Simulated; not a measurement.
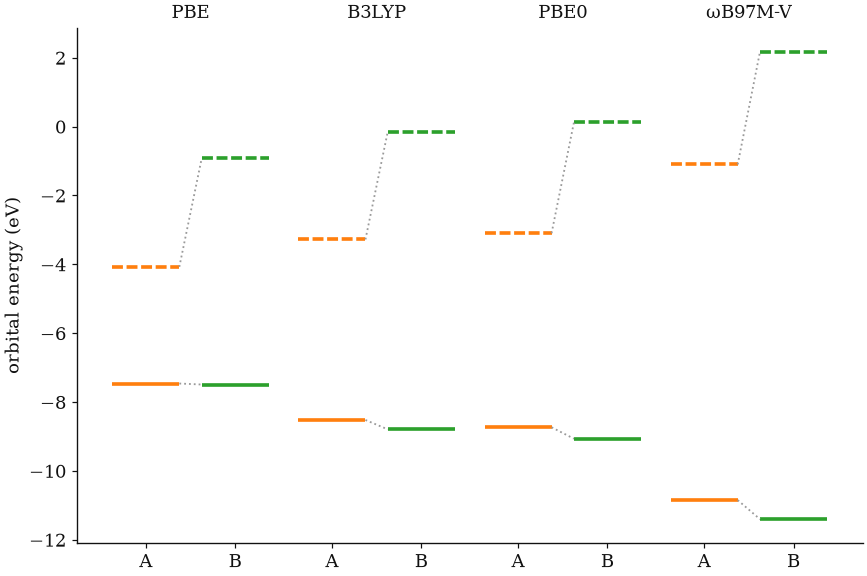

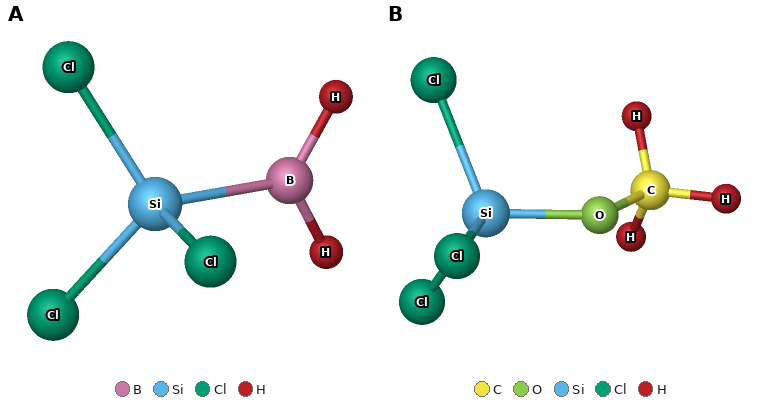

One change: A, BSiH₂Cl₃ (SMILES B[Si](Cl)(Cl)Cl), becomes B, CH₃Cl₃OSi (SMILES CO[Si](Cl)(Cl)Cl). BH₂ on Si is replaced by CH₃O (bound through O). HOMO (solid) and LUMO (dashed) computed in def2-TZVPP at PBE0-D4/def2-TZVP geometries, both minima by their frequencies, gas phase. Empty levels above zero depend strongly on the basis.

Q: What does the change do to HOMO and LUMO?

A: PBE: the HOMO falls by 0.03 eV, the LUMO rises by 3.15 eV, and the separation goes from 3.39 to 6.57 eV. B3LYP: the HOMO falls by 0.27 eV, the LUMO rises by 3.13 eV, and the separation goes from 5.24 to 8.65 eV. PBE0: the HOMO falls by 0.33 eV, the LUMO rises by 3.22 eV, and the separation goes from 5.64 to 9.19 eV. ωB97M-V: the HOMO falls by 0.56 eV, the LUMO rises by 3.28 eV, and the separation goes from 9.75 to 13.58 eV.

Q: Do the functionals agree on the effect?

A: They agree on the direction for both levels; the HOMO shift lies between −0.56 and −0.03 eV and the LUMO shift between 3.13 and 3.28 eV, while the separations themselves differ by up to 7.0 eV between functionals.
